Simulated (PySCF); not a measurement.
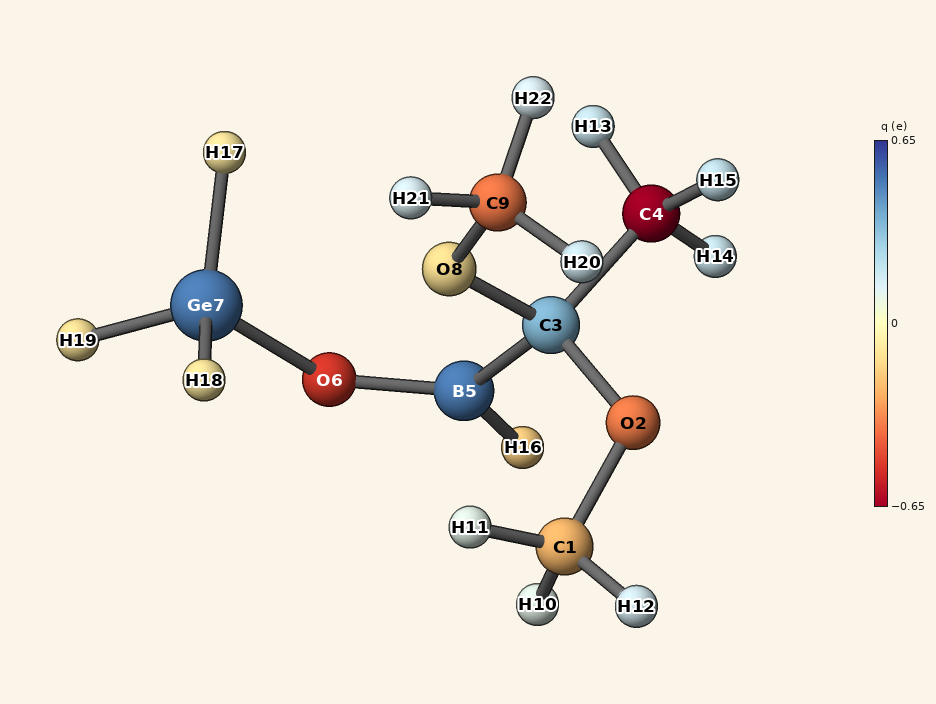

Atoms are coloured by their ESP-fitted charges. The computed structure is the end point of a GFN2-xTB optimisation. No frequency run is at hand to confirm it as a minimum. Method: PBE0/pcSseg-1, gas phase (PySCF 2.14.0).

List the ESP-fitted charges.

```json
{"atom": "C1", "value (e)": "−0.22"}
{"atom": "O2", "value (e)": "−0.35"}
{"atom": "C3", "value (e)": "0.34"}
{"atom": "C4", "value (e)": "−0.65"}
{"atom": "B5", "value (e)": "0.49"}
{"atom": "O6", "value (e)": "−0.49"}
{"atom": "Ge7", "value (e)": "0.49"}
{"atom": "O8", "value (e)": "−0.11"}
{"atom": "C9", "value (e)": "−0.36"}
{"atom": "H10", "value (e)": "0.10"}
{"atom": "H11", "value (e)": "0.10"}
{"atom": "H12", "value (e)": "0.14"}
{"atom": "H13", "value (e)": "0.17"}
{"atom": "H14", "value (e)": "0.17"}
{"atom": "H15", "value (e)": "0.19"}
{"atom": "H16", "value (e)": "−0.16"}
{"atom": "H17", "value (e)": "−0.09"}
{"atom": "H18", "value (e)": "−0.09"}
{"atom": "H19", "value (e)": "−0.10"}
{"atom": "H20", "value (e)": "0.16"}
{"atom": "H21", "value (e)": "0.13"}
{"atom": "H22", "value (e)": "0.13"}
```

The geometry is semi-empirical. Around B, Ge such bond lengths and angles can be off by a tenth of an ångström or more and by several degrees, and values that hang on the shape move with them.

The PBE0/pcSseg-1 NMR shielding run behind this (22 atoms in its input) took 76 s of wall time on one thread of Arm Neoverse V2, with a peak memory of 1.1 GiB. The host was shared with other jobs.
